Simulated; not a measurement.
# Where Y sits on Zr(0001)

Y atoms on one face of a Zr(0001) slab of four planes, one for every four atoms of the outermost plane. The atoms were relaxed with PBE. Deeper planes are drawn paler.

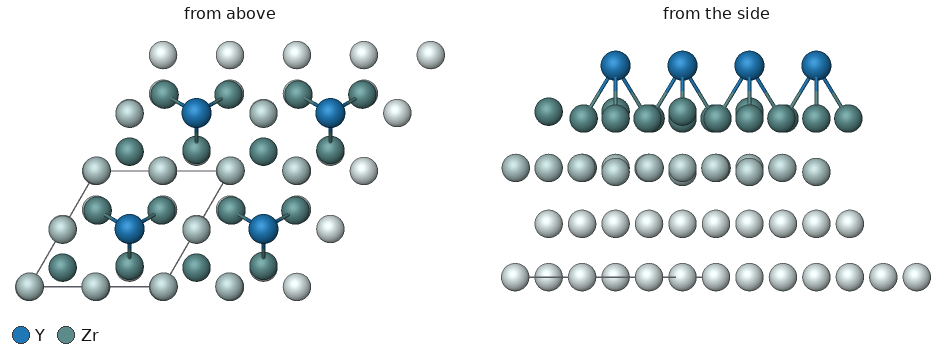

Each Y sits in a hollow between three atoms, 2.47 Å above the outermost plane of Zr, with Y–Zr distances of 3.11 Å. An atom of the second plane lies straight below, which makes it the hcp hollow. Whether another site would be lower in energy isn't told by this run.

Measured cost: 4 min on 4 threads of Arm Neoverse V1, shared host (relaxation of atoms and DOS, PBE, YZr16, 17 atoms, k-mesh 6×6×1, cutoff 420 eV).
